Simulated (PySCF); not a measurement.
# [Ce(NC)2]+: how tightly the ligands are held

Aim: take one ligand of each kind off [Ce(NC)2]+, with both parts rigid, and scan its distance from the metal. It is a constructed species; whether it can be made isn't addressed.

Method: r2SCAN, Ce lcecp-1-SVP with ECP47, N def2-SVP, C def2-SVP; scalar-relativistic core potentials, no spin–orbit coupling; program: PySCF 2.14.0.

3 further runs of the same task are left out: 1 for a known fault of the program, 1 that didn't finish, 1 set aside as unsound or not needed.

## 1. Starting geometry

5 atoms, charge 1, spin multiplicity 1.

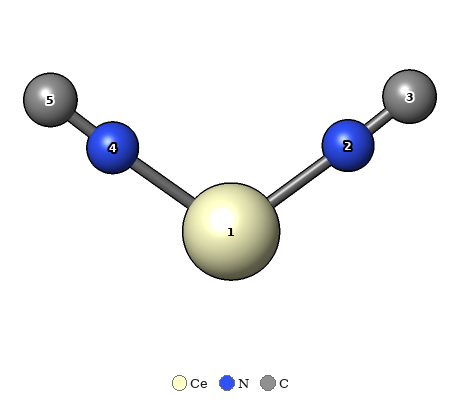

The structure; cerium light yellow, nitrogen blue, carbon grey; atoms are numbered from 1 in the order of the file.

Coordinates:

```xyz
5
charge 1, multiplicity 1
Ce   -1.16435   -0.40737    0.00000
N     0.05590    0.01956    1.80543
C     0.75155    0.26294    2.75432
N     0.05590    0.01956   -1.80543
C     0.75155    0.26294   -2.75432
```

Formal oxidation states: Ce +3. Each metal's 1 4f electrons lie in its core potential, so multiplicities, spins and levels count the valence alone. An earlier session relaxed this geometry at r2SCAN, Ce lcecp-1-SVP with ECP47, N def2-SVP, C def2-SVP (singlet, point group C2v).

## 2. NC taken off

The ligand (atoms 2, 3) keeps its formal charge and a closed shell where it can; ligand and rest are solved at the complex's geometry, in vacuum, with the settings of the relaxation.

| part | charge | state | energy (Eh) |
| --- | --- | --- | --- |
| complex | 1 | singlet | -217.442419 |
| ligand | -1 | singlet | -92.706546 |
| rest | 2 | singlet | -124.252516 |

Wall time 1.3 s (2 threads of Arm Neoverse V1, shared host).

## 3. Rigid scan of NC

Atoms 2, 3 move together along the line from atom 1; the distance is to the donor, the donors' midpoint or the ring centre. Each point starts from the density of the one before.

| distance (Å) | energy from the relaxed point (eV) |
| --- | --- |
| 1.92 | 1.102 |
| 2.02 | 0.427 |
| 2.12 | 0.094 |
| 2.22 | 0.000 |
| 2.32 | 0.073 |
| 2.42 | 0.258 |
| 2.62 | 0.813 |
| 2.92 | 1.780 |
| 3.32 | 2.906 |
| 3.82 | 3.888 |

Run time: 56 s. Hardware: 2 threads of Arm Neoverse V1, shared host.

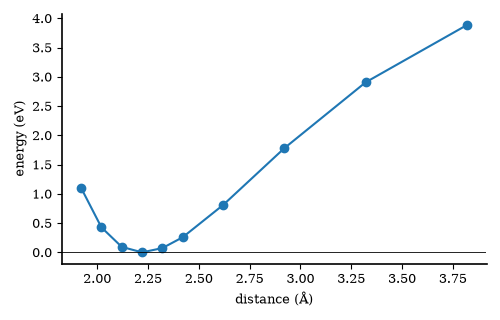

Energy along the rigid scan of NC.

## 4. Outcome

| quantity | value |
| --- | --- |
| taking off NC | 13.15 eV |
| stiffness of the NC contact | 16.6 eV/Å² |

**Reading.** Taking off NC as a fragment of charge -1 costs 13.15 eV, much of it the attraction of the two charges. Near 2.22 Å the NC contact has a stiffness of about 16.6 eV/Å², and the energy stands 3.89 eV higher at 3.82 Å. The free anion is solved without diffuse functions, no counterpoise correction is made, and the parts aren't relaxed; each of these makes the binding look larger. These are double-zeta-type bases without diffuse functions. Spin–orbit coupling is left out.
